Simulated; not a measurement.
# K on Pt(100): change of the work function

How does K on the hollow site change the work function of Pt(100) as the layer fills?

Program: an electronic-structure code. Level of theory: plane-wave DFT, PBE, built-in PAW. Results are calculated unless marked as measured.

### Step 1. Starting point

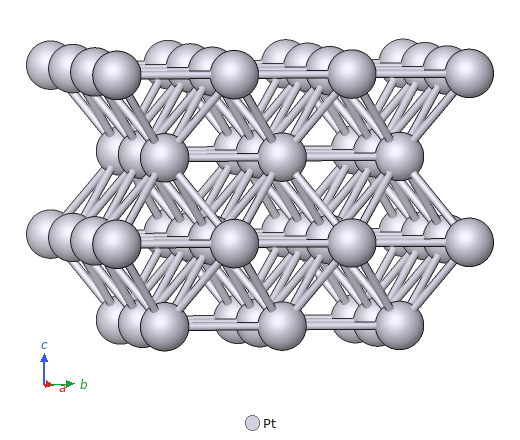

Start, viewed from the side, with the c axis up; platinum light grey. 3×3×1 cells are drawn. Some periodic images of atoms are drawn too.

The cell holds 4 atoms: 4 Pt. Cell: a = 2.772 Å, b = 2.772 Å, c = 23.880 Å, α = 90.0°, β = 90.0°, γ = 90.0°. Vacuum lies along c.

### Step 2. The clean slab

The bare slab comes first, as the zero from which every change is counted. The two lowest layers are held at bulk places and the upper ones relax. The dipole correction removes the false field that a one-sided slab makes across the periodic vacuum, so each face gets a flat vacuum level of its own.

Contents of input.yaml:

```yaml
crystal:
  lattice:
    - [2.7718585823, 0.0, 0.0]
    - [0.0, 2.7718585823, 0.0]
    - [0.0, 0.0, 23.88]
  atoms:
    - { symbol: Pt, position: [0.5, 0.5, 0.3768844221] }
    - { symbol: Pt, position: [0.0, 0.0, 0.458961474] }
    - { symbol: Pt, position: [0.5, 0.5, 0.541038526] }
    - { symbol: Pt, position: [0.0, 0.0, 0.6231155779] }
kpoints:
  mp_grid: { grid: [12, 12, 1] }
hamiltonian:
  xc: pbe
scf:
  occupations: { method: fermi_dirac, width: 0.1 }
  convergence: { dr2_threshold: 1.0e-08 }
efield:
  axis: 3
  dipole_correction: true
  ramp_position: 0.97
  ramp_width: 0.06
relax:
  f_tol: 0.02
  max_steps: 60
  constraints: [{ sites: [0, 1] }]
output:
  write_potential: true
  write_density: true
  volumetric_format: npy
```

Launch:

```bash
$ dft run input.yaml --threads 4 --pin off --max-ram 16384MiB --backend cpu --events-out ev --progress --plain --runs-dir out
```

Numbers of over 12 decimals in the logs are rounded to 6 here.

What it wrote:

```text
Engine: dft, x86_64-unknown-linux-gnu
Pseudopotentials: kind: paw
Pseudopotential: Pt, paw, valence charge 18, recommended cutoff 420 eV (normal), Pt.paw
Functional definition: PBE
  parameter kappa = 0.804
  parameter beta = 0.066725
  exchange = pbe_x(kappa = kappa, mu = beta*pi^2/3)
  correlation = pbe_c(beta = beta)
Crystal: 4 atoms, lattice volume = 183.475 Å³
Basis set: ecut = 420 eV, 3659 PW (Γ), exchange–correlation on 40×40×320 points (8 copies of the dense FFT grid, shifted against one another)
Bands: 44, of which v1, the nominal top of the filled ones, is band 36 counted from 1 (35 counted from 0)
Symmetry: 8 space group operations
k-points: 28 of 144
Non-local potential: Pt, projectors of the file, l = 0: 3, l = 1: 2, l = 2: 2, l = 3: 1
PAW form: soft (Blöchl's): semilocal exchange-correlation on the pseudo side does not see the compensation charge
PAW one-centre angular grid: Pt, 590 points (default); XC on 64 Gauss nodes
Initial density: superposition of atomic densities (neutral atoms: chi_scale 0, normalization atom), corrected by the library's trained network
Initial wavefunctions: pseudopotential atomic-orbital guess
Functional: x = pbe(κ = 0.804, μ = 0.219515), c = pbe(β = 0.066725)
SCF iter   1: F=—  HF=-50090.468609 eV  |F-HF|=—  |Δ(HF+E_count)|=         —  Δρ=8.04e-3  dr2=7.30e-1  ethr=1.77e-3  p=0.000 e·Å  D=1.88e-13 V/Å  ΔV_dip=-0.00 eV  dr2_dipole=4.98e-7  V_vac-E_F(+/−)=5.19/5.19 eV  ⟨swp⟩=8.3  Hψ=5558  notcnv=0  defer=9
efield: sawtooth ramp at fractional position 0.9700 (set: `efield.ramp_position`, or a place that a band, a saddle search or an elastic batch's reference lends), width 0.0600; the density the first Hamiltonian is built on has a dipole p = 0.000 e·Å; the dipole correction subtracts the counter field D = 1.88e-13 V/Å, which shifts the + side's vacuum level by -0.00 eV against the − side's; the planar-averaged density in the ramp window peaks in size at 3.8e-6 e/Å³
preconditioner: auto → LDOS  [metal: Δε(μ)=0.022 eV  Ē_g=7.459 eV  σ=0.100 eV  W_gap=0.05  n_scr=36 (ndim 8)  ℏωp=17.3 eV  f_vac=0.607  D(μ)=6.87/eV (n_scr^D=54)  β→1.0]
SCF iter   2: F=—  HF=-50090.449357 eV  |F-HF|=—  |Δ(HF+E_count)|=   1.93e-2  Δρ=5.49e-3  dr2=9.54e-2  ethr=1.01e-3  p=0.000 e·Å  D=3.52e-5 V/Å  ΔV_dip=-0.00 eV  dr2_dipole=5.42e-7  V_vac-E_F(+/−)=5.66/5.67 eV  ⟨swp⟩=2.4  Hψ=1628  notcnv=0  defer=30
SCF iter   3: F=—  HF=-50090.441061 eV  |F-HF|=—  |Δ(HF+E_count)|=   8.30e-3  Δρ=1.95e-3  dr2=6.90e-2  ethr=1.33e-4  p=0.000 e·Å  D=4.86e-6 V/Å  ΔV_dip=-0.00 eV  dr2_dipole=4.18e-8  V_vac-E_F(+/−)=5.55/5.55 eV  ⟨swp⟩=2.0  Hψ=1911  notcnv=0  defer=30
SCF iter   4: F=—  HF=-50090.437314 eV  |F-HF|=—  |Δ(HF+E_count)|=   3.75e-3  Δρ=6.62e-4  dr2=1.10e-3  ethr=9.58e-5  p=0.000 e·Å  D=7.85e-7 V/Å  ΔV_dip=-0.00 eV  dr2_dipole=9.73e-10  V_vac-E_F(+/−)=5.66/5.66 eV  ⟨swp⟩=1.8  Hψ=1304  notcnv=0  defer=30
SCF iter   5: F=—  HF=-50090.437576 eV  |F-HF|=—  |Δ(HF+E_count)|=   2.62e-4  Δρ=2.48e-4  dr2=1.11e-4  ethr=1.52e-6  p=0.000 e·Å  D=8.02e-7 V/Å  ΔV_dip=-0.00 eV  dr2_dipole=2.11e-10  V_vac-E_F(+/−)=5.65/5.65 eV  ⟨swp⟩=2.8  Hψ=2122  notcnv=0  defer=30
SCF iter   6: F=—  HF=-50090.437599 eV  |F-HF|=—  |Δ(HF+E_count)|=   2.34e-5  Δρ=5.85e-5  dr2=1.53e-5  ethr=1.55e-7  p=-0.000 e·Å  D=-6.95e-8 V/Å  ΔV_dip=0.00 eV  dr2_dipole=3.68e-11  V_vac-E_F(+/−)=5.64/5.64 eV  ⟨swp⟩=2.1  Hψ=1826  notcnv=0  defer=30
SCF iter   7: F=—  HF=-50090.437625 eV  |F-HF|=—  |Δ(HF+E_count)|=   2.53e-5  Δρ=2.04e-5  dr2=1.14e-6  ethr=2.12e-8  p=-0.000 e·Å  D=-2.77e-7 V/Å  ΔV_dip=0.00 eV  dr2_dipole=5.02e-11  V_vac-E_F(+/−)=5.64/5.64 eV  ⟨swp⟩=2.4  Hψ=1866  notcnv=0  defer=30
SCF iter   8: F=—  HF=-50090.437617 eV  |F-HF|=—  |Δ(HF+E_count)|=   7.35e-6  Δρ=8.32e-6  dr2=3.11e-7  ethr=1.58e-9  p=0.000 e·Å  D=4.89e-9 V/Å  ΔV_dip=-0.00 eV  dr2_dipole=1.14e-16  V_vac-E_F(+/−)=5.64/5.64 eV  ⟨swp⟩=3.0  Hψ=2308  notcnv=0  defer=28
SCF iter   9: F=—  HF=-50090.437617 eV  |F-HF|=—  |Δ(HF+E_count)|=   1.58e-8  Δρ=1.90e-6  dr2=2.09e-8  ethr=4.32e-10  p=-0.000 e·Å  D=-4.83e-8 V/Å  ΔV_dip=0.00 eV  dr2_dipole=1.18e-12  V_vac-E_F(+/−)=5.64/5.64 eV  ⟨swp⟩=2.0  Hψ=1751  notcnv=0  defer=28
SCF iter  10: F=-50090.437617 eV  HF=-50090.437617 eV  |F-HF|=2.84e-9  |Δ(HF+E_count)|=   8.73e-9  Δρ=3.55e-7  dr2=3.07e-10  ethr=1.39e-11  p=-0.000 e·Å  D=-1.55e-8 V/Å  ΔV_dip=0.00 eV  dr2_dipole=4.72e-14  V_vac-E_F(+/−)=5.64/5.64 eV  ⟨swp⟩=10.2  Hψ=8699  notcnv=0
SCF 1 converged in 10 iterations: F = -50090.437617 eV  dr2 = 3.07e-10
  greatest PAW one-centre occupation: 1.000 electrons in one spin orbital (limit 2), on the Pt atom at site 2 (counted from 0), in its partial waves of l = 0
relax step   1: F+E_penalty+E_count = -50090.43761743 eV  Δ(F+E_penalty+E_count) = +0.000e0 eV  max|allowed force component| = 2.113e-1 eV/Å  Δτ_max = 0.0000 Å  (10 SCF iters, accepted)
Initial density: handed on by an earlier stage of this run
Initial wavefunctions: those handed on with the density
iter 1 solved again at ethr=1.68e-4 eV; its pass at ethr=3.10e-3 eV (dr2=1.21e-1 eV) is discarded
SCF iter   1: F=—  HF=-50090.448872 eV  |F-HF|=—  |Δ(HF+E_count)|=         —  Δρ=7.20e-3  dr2=1.44e-1  ethr=1.68e-4  p=0.000 e·Å  D=1.19e-7 V/Å  ΔV_dip=-0.00 eV  dr2_dipole=2.86e-2  V_vac-E_F(+/−)=5.68/5.68 eV  ⟨swp⟩=2.0  Hψ=4900  notcnv=0  defer=32
efield: sawtooth ramp at fractional position 0.9700 (set: `efield.ramp_position`, or a place that a band, a saddle search or an elastic batch's reference lends), width 0.0600; the density the first Hamiltonian is built on has a dipole p = 0.000 e·Å; the dipole correction subtracts the counter field D = 1.19e-7 V/Å, which shifts the + side's vacuum level by -0.00 eV against the − side's; the planar-averaged density in the ramp window peaks in size at 7.2e-7 e/Å³
eigensolver tolerance schedule calibrated: the retry pair's looser diagonalisation under-reported the residual by θ = 0.16 (0.12/decade); ethr = c·dr2/N_el runs at the constant in force after the calibration composes with the one it found (an armed cap, an earlier calibration), c = 6.5e-2
preconditioner: auto → LDOS  [metal: Δε(μ)=0.007 eV  Ē_g=7.403 eV  σ=0.100 eV  W_gap=0.02  n_scr=36 (ndim 8)  ℏωp=17.3 eV  f_vac=0.602  D(μ)=7.40/eV (n_scr^D=64)  β→1.0]
SCF iter   2: F=—  HF=-50090.446800 eV  |F-HF|=—  |Δ(HF+E_count)|=   2.07e-3  Δρ=3.16e-3  dr2=5.27e-2  ethr=1.30e-4  p=0.004 e·Å  D=4.28e-3 V/Å  ΔV_dip=-0.10 eV  dr2_dipole=1.12e-2  V_vac-E_F(+/−)=5.57/5.67 eV  ⟨swp⟩=2.0  Hψ=2079  notcnv=0  defer=32
[...]
SCF iter   4: F=—  HF=-50090.445354 eV  |F-HF|=—  |Δ(HF+E_count)|=   1.13e-3  Δρ=1.63e-4  dr2=6.22e-5  ethr=9.24e-6  p=-0.000 e·Å  D=-5.09e-5 V/Å  ΔV_dip=0.00 eV  dr2_dipole=3.74e-6  V_vac-E_F(+/−)=5.65/5.65 eV  ⟨swp⟩=2.0  Hψ=1819  notcnv=0  defer=33
SCF iter   5: F=—  HF=-50090.445337 eV  |F-HF|=—  |Δ(HF+E_count)|=   1.70e-5  Δρ=5.80e-5  dr2=2.88e-5  ethr=8.64e-8  p=-0.000 e·Å  D=-5.54e-5 V/Å  ΔV_dip=0.00 eV  dr2_dipole=1.58e-7  V_vac-E_F(+/−)=5.65/5.65 eV  ⟨swp⟩=3.0  Hψ=2355  notcnv=0  defer=33
SCF iter   6: F=—  HF=-50090.445339 eV  |F-HF|=—  |Δ(HF+E_count)|=   1.81e-6  Δρ=2.93e-5  dr2=1.00e-5  ethr=4.00e-8  p=-0.000 e·Å  D=-9.50e-5 V/Å  ΔV_dip=0.00 eV  dr2_dipole=5.55e-10  V_vac-E_F(+/−)=5.65/5.65 eV  ⟨swp⟩=1.0  Hψ=1199  notcnv=0  defer=33
SCF iter   7: F=—  HF=-50090.445335 eV  |F-HF|=—  |Δ(HF+E_count)|=   3.71e-6  Δρ=1.44e-5  dr2=1.37e-6  ethr=1.39e-8  p=-0.000 e·Å  D=-1.18e-4 V/Å  ΔV_dip=0.00 eV  dr2_dipole=4.79e-9  V_vac-E_F(+/−)=5.65/5.65 eV  ⟨swp⟩=1.1  Hψ=1219  notcnv=0  defer=33
SCF iter   8: F=—  HF=-50090.445344 eV  |F-HF|=—  |Δ(HF+E_count)|=   8.81e-6  Δρ=5.00e-6  dr2=9.96e-8  ethr=1.91e-9  p=-0.000 e·Å  D=-1.35e-4 V/Å  ΔV_dip=0.00 eV  dr2_dipole=3.58e-10  V_vac-E_F(+/−)=5.65/5.65 eV  ⟨swp⟩=2.0  Hψ=1432  notcnv=0  defer=33
SCF iter   9: F=—  HF=-50090.445344 eV  |F-HF|=—  |Δ(HF+E_count)|=   1.17e-7  Δρ=1.59e-6  dr2=1.06e-8  ethr=1.38e-10  p=-0.000 e·Å  D=-1.32e-4 V/Å  ΔV_dip=0.00 eV  dr2_dipole=1.54e-10  V_vac-E_F(+/−)=5.65/5.65 eV  ⟨swp⟩=2.1  Hψ=1692  notcnv=0  defer=33
SCF iter  10: F=-50090.445344 eV  HF=-50090.445344 eV  |F-HF|=4.77e-9  |Δ(HF+E_count)|=   2.57e-8  Δρ=6.73e-7  dr2=2.58e-9  ethr=1.39e-11  p=-0.000 e·Å  D=-1.31e-4 V/Å  ΔV_dip=0.00 eV  dr2_dipole=4.45e-11  V_vac-E_F(+/−)=5.65/5.65 eV  ⟨swp⟩=9.1  Hψ=7993  notcnv=0
SCF 3 converged in 10 iterations: F = -50090.445344 eV  dr2 = 2.58e-9
relax step   3: F+E_penalty+E_count = -50090.44534417 eV  Δ(F+E_penalty+E_count) = -7.708e-3 eV  max|allowed force component| = 2.648e-2 eV/Å  Δτ_max = 0.0673 Å  (10 SCF iters, accepted)
SCF iter   1: F=—  HF=-50090.445435 eV  |F-HF|=—  |Δ(HF+E_count)|=         —  Δρ=3.18e-4  dr2=1.94e-4  ethr=7.05e-6  p=-0.000 e·Å  D=-1.30e-4 V/Å  ΔV_dip=0.00 eV  dr2_dipole=2.64e-5  V_vac-E_F(+/−)=5.66/5.65 eV  ⟨swp⟩=2.1  Hψ=2394  notcnv=0  defer=32
efield: sawtooth ramp at fractional position 0.9700 (set: `efield.ramp_position`, or a place that a band, a saddle search or an elastic batch's reference lends), width 0.0600; the density the first Hamiltonian is built on has a dipole p = -0.000 e·Å; the dipole correction subtracts the counter field D = -1.30e-4 V/Å, which shifts the + side's vacuum level by +0.00 eV against the − side's; the planar-averaged density in the ramp window peaks in size at 4.8e-7 e/Å³
preconditioner: auto → LDOS  [metal: Δε(μ)=0.022 eV  Ē_g=7.459 eV  σ=0.100 eV  W_gap=0.06  n_scr=36 (ndim 8)  ℏωp=17.3 eV  f_vac=0.605  D(μ)=7.26/eV (n_scr^D=64)  β→1.0]
SCF iter   2: F=—  HF=-50090.445414 eV  |F-HF|=—  |Δ(HF+E_count)|=   2.08e-5  Δρ=1.34e-4  dr2=8.54e-5  ethr=2.70e-7  p=0.000 e·Å  D=5.04e-5 V/Å  ΔV_dip=-0.00 eV  dr2_dipole=1.99e-5  V_vac-E_F(+/−)=5.65/5.65 eV  ⟨swp⟩=2.9  Hψ=2551  notcnv=0  defer=32
SCF iter   3: F=—  HF=-50090.445405 eV  |F-HF|=—  |Δ(HF+E_count)|=   8.92e-6  Δρ=4.28e-5  dr2=1.09e-5  ethr=1.19e-7  p=-0.000 e·Å  D=-1.63e-4 V/Å  ΔV_dip=0.00 eV  dr2_dipole=2.88e-7  V_vac-E_F(+/−)=5.66/5.65 eV  ⟨swp⟩=2.0  Hψ=1825  notcnv=0  defer=32
SCF iter   4: F=—  HF=-50090.445412 eV  |F-HF|=—  |Δ(HF+E_count)|=   7.01e-6  Δρ=1.49e-5  dr2=5.94e-7  ethr=1.51e-8  p=-0.000 e·Å  D=-1.36e-4 V/Å  ΔV_dip=0.00 eV  dr2_dipole=3.71e-9  V_vac-E_F(+/−)=5.66/5.65 eV  ⟨swp⟩=2.0  Hψ=1747  notcnv=0  defer=32
SCF iter   5: F=—  HF=-50090.445412 eV  |F-HF|=—  |Δ(HF+E_count)|=   5.61e-7  Δρ=5.87e-6  dr2=3.03e-7  ethr=8.26e-10  p=-0.000 e·Å  D=-1.31e-4 V/Å  ΔV_dip=0.00 eV  dr2_dipole=1.47e-9  V_vac-E_F(+/−)=5.66/5.65 eV  ⟨swp⟩=2.9  Hψ=2115  notcnv=0  defer=32
SCF iter   6: F=—  HF=-50090.445412 eV  |F-HF|=—  |Δ(HF+E_count)|=   4.16e-8  Δρ=3.53e-6  dr2=1.11e-7  ethr=4.21e-10  p=-0.000 e·Å  D=-1.33e-4 V/Å  ΔV_dip=0.00 eV  dr2_dipole=7.85e-10  V_vac-E_F(+/−)=5.66/5.65 eV  ⟨swp⟩=1.1  Hψ=1201  notcnv=0  defer=32
SCF iter   7: F=-50090.445413 eV  HF=-50090.445413 eV  |F-HF|=8.45e-9  |Δ(HF+E_count)|=   3.68e-8  Δρ=1.34e-6  dr2=8.31e-9  ethr=1.39e-11  p=-0.000 e·Å  D=-1.32e-4 V/Å  ΔV_dip=0.00 eV  dr2_dipole=2.36e-12  V_vac-E_F(+/−)=5.66/5.65 eV  ⟨swp⟩=8.9  Hψ=8781  notcnv=0
SCF 4 converged in 7 iterations: F = -50090.445413 eV  dr2 = 8.31e-9
relax step   4: F+E_penalty+E_count = -50090.44541254 eV  Δ(F+E_penalty+E_count) = -6.837e-5 eV  max|allowed force component| = 8.251e-4 eV/Å  Δτ_max = 0.0046 Å  (7 SCF iters, accepted)
NSCF: frozen V_eff on 28 k-points
the band table was solved once a step of the walk had ended and its energy, with any forces and stress, was formed, with the checks that follow a solve (6539 applications of the Hamiltonian). They found nothing against the state; the energy, forces and stress were not computed again (output.eigenvalues in the input reference)
WARN: The output density's exchange-correlation potential varies sharply where the density is thin. Do not read a vacuum level from v_tot or v_xc, or from such a field of the output density. On a cell that repeats whose density bears no net charge and no dipole along the vacuum's axis use v_es (v_loc + v_h of the components); under efield.dipole_correction with no amplitude use v_es + v_field, which holds any externa [...]
SCF converged after 7 iterations
Free energy (F): -50090.445413 eV
Harris-Foulkes:  -50090.445413 eV  (|F-HF|=8.45e-9)
Internal energy: -50090.216692 eV  (E = F + TS)
E sigma→0 (E₀):  -50090.331052 eV
Entropy (-TS):   -0.228721 eV (-57.180 meV/atom)
Fermi energy:    3.855133 eV
Dipole field:    D = -0.000130 V/Å  (p = -0.000132 e·Å, saw-weighted, corrected)
Work function:   Φ+ = 5.6553 eV   Φ− = 5.6522 eV
Levels:          The Fermi level and band energies are counted from a zero that moves with the ramp; work functions are not
--- Per-component energies (eV) ---
  E_band       = -1889.403341
  E_kinetic    = 2546.711660
  E_local      = -116444.306415  (includes V_loc(G=0)·N_el)
  E_nonlocal   = 801.046172
  E_hartree    = 56784.297601
  E_xc         = -1043.845394
  E_vxc        = -1206.741734  (∫ρ·V_xc dr)
  E_paw        = -37816.425360  (= ΣΔE_a)
  E_vpaw       = -1154.697665  (= ΣTr[D̂ρ^β])
  E_aug_tail   = 0.000804  (compensation charges beyond the density's cutoff)
  E_efield     = 0.000000  (sawtooth field / dipole correction)
  E_vefield    = 0.000242  (∫n·V_field dr)
  E_ewald      = 45082.304240
  E_smearing   = -0.228721  (= −TS)
  E_closure    = -0.000000  (closes the sum)
  Σ components = -50090.445413   (vs F -50090.445413, Δ=0.00e0)
--- Forces (eV/Å), atoms counted from 1 ---
  atom   1  Pt     0.00000000     0.00000000    -0.09145907
  atom   2  Pt     0.00000000     0.00000000     0.09063175
  atom   3  Pt     0.00000000     0.00000000     0.00002557
  atom   4  Pt    -0.00000000     0.00000000     0.00082513
  max |Σ_I F_I| component: 2.34e-5 eV/Å
--- Band table (eV; the first three rows and the last of 28) ---
  k-point 0: bands = [... 32 lower, 3.1245, 3.2159, 3.2159, 3.8341, 4.0018, 4.1157, 4.1157, 4.1269, ... 4 higher]
  k-point 1: bands = [... 32 lower, 2.7441, 2.7810, 3.4747, 3.5937, 3.6566, 3.8896, 4.1778, 4.7078, ... 4 higher]
  k-point 2: bands = [... 32 lower, 2.4631, 2.4811, 3.4027, 3.4128, 3.4257, 3.8354, 4.1687, 5.6199, ... 4 higher]
  k-point 27: bands = [... 32 lower, 4.3781, 4.3925, 4.9579, 4.9788, 7.2040, 7.2040, 9.9928, 9.9928, ... 4 higher]
--- Relaxed structure (4 steps of the walk, 4 accepted, 0 SCFs on fresh bases) ---
  F+E_penalty+E_count = -50090.44541254 eV   max|allowed force component| = 8.251e-4 eV/Å
  atoms:
    - { symbol: Pt, position: [0.5, 0.5, 0.3768844221] }
    - { symbol: Pt, position: [0.0, 0.0, 0.458961474] }
    - { symbol: Pt, position: [0.5, 0.5, 0.542925] }
    - { symbol: Pt, position: [0, 0.0, 0.625565] }
```

Run time: 36 s. Hardware: 4 threads of Intel Xeon Platinum 8259CL at 2.50GHz (Skylake/Cascade Lake), shared host; peak memory 0.62 GiB; 2 min of CPU time.

Step by step:

```csv
step,energy less that of the first step (eV),largest force component (eV/Å)
1,0.0000,0.2113
2,0.0000,0.1645
3,-0.0077,0.0265
4,-0.0078,0.0008
```

Forces are held to the 8 operations that the run works with; a distortion that breaks them can't arise in this run.

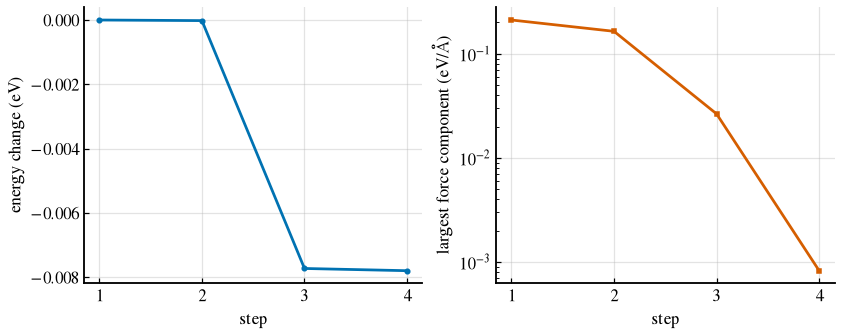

Energy and largest force along the relaxation.

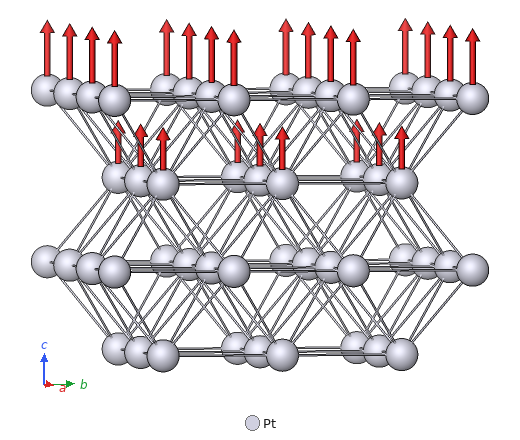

Displacements in the relaxation, exaggerated; the longest in the cell stands for 0.06 Å. 3×3×1 cells are drawn. Some periodic images of atoms are drawn too.

The atoms that moved most (Å):

```csv
atom,dx,dy,dz,length
Pt4,0.000,0.000,0.058,0.058
Pt3,0.000,0.000,0.045,0.045
```

Numbers from this step:

| Property | Result |
| --- | --- |
| energy at zero smearing | -50090.3311 eV |
| work function, upper face | 5.655 eV |
| dipole along the normal | -1.32e-4 e·Å |

Running mean over 1.96 Å of the planar mean; the ramp of the sawtooth is left out. Table of electron's electrostatic potential energy less the Fermi level by z:

```csv
z (Å),electron's electrostatic potential energy less the Fermi level (eV)
3,5.65
4,5.65
5,5.65
6,5.61
7,4.96
8,-3.03
9,-11.3
10,-12.0
11,-12.1
12,-11.7
13,-12.1
14,-11.8
15,-11.1
16,-2.23
17,5.07
18,5.62
19,5.65
20,5.66
```

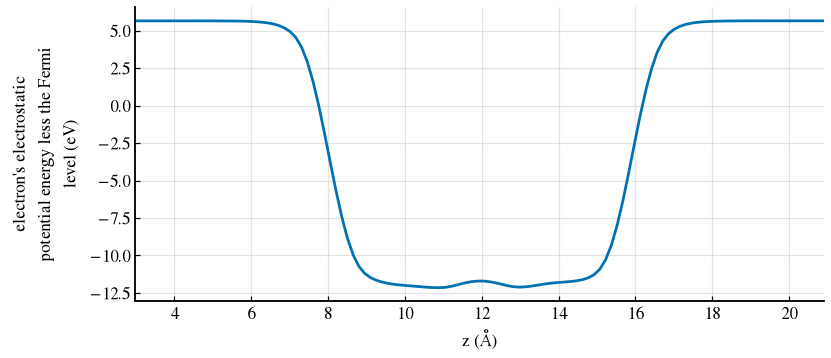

Electron's electrostatic potential energy less the Fermi level, plotted against z.

The relaxation took 4 steps and lowered the energy by 0.0078 eV; the largest force on the free atoms ends at 8.2e-4 eV/Å.

The work function of the upper face is 5.66 eV.

(Part 1 of 4 ends here.)

[Logs are printed without paths, hosts, clocks, repeated set-up lines and the standing remarks that a program may print on its own settings, such as how far it seeks lower states.]

[Hosts, paths, dates, database ids (printed as entryN), source tags and the programs' standing remarks are cut or masked in the printed files.]

[Maps of the electrostatic potential energy from the program leave out the sawtooth potential of an applied field or a dipole correction, so their vacuum need not be flat; planar profiles and work functions include it.]
